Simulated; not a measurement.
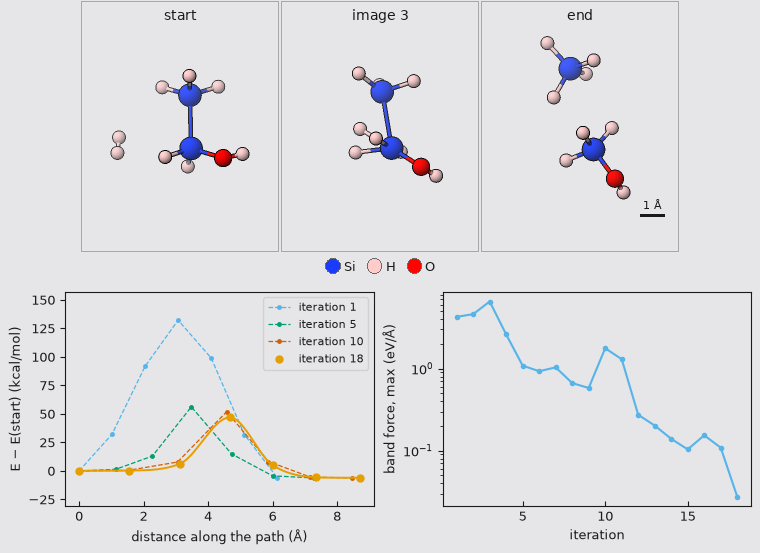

A nudged-elastic-band calculation for Si₂H₈O, made up of Si2H6O and H₂. Images are numbered from 0 (start) to 6 (end). The plot follows the band through its iterations. Style: ball-and-stick. Shown at a tilt.

Level of theory: RKS PBE0-D4/def2-SVP. Set-up: 5 movable images; climbing image.

> Did the band converge, and can the barrier be trusted?

The run is converged, with reservations. The band converged in 18 iterations. The largest component of the band force went from 4.3 to 0.028 eV/Å. The climbing image converged on the top of the path. The largest force component is 0.53 eV/Å at the start and 0.37 eV/Å at the end; unless such forces sit on atoms held in place, that end is no minimum, and the barrier measured from it can be far off. The first iteration put the highest image at 132.3 kcal/mol. The highest point, image 3, lies 46.9 kcal/mol above the start and 53.0 kcal/mol above the end; the end is at −6.1 kcal/mol relative to the start.

Limits of the set-up: the start holds two separate molecules, 2.9 Å apart at their closest, whose relative position is a soft coordinate.

Time and hardware: the run behind this (11 atoms in its input) needed 1.8 min of wall time on 4 threads of Arm Neoverse V1. Launch command: `dft run in.yaml --threads 4 --pin off --events-out ev --progress --plain --max-ram 9574MiB`. The host was shared with other jobs. The program was a development build.
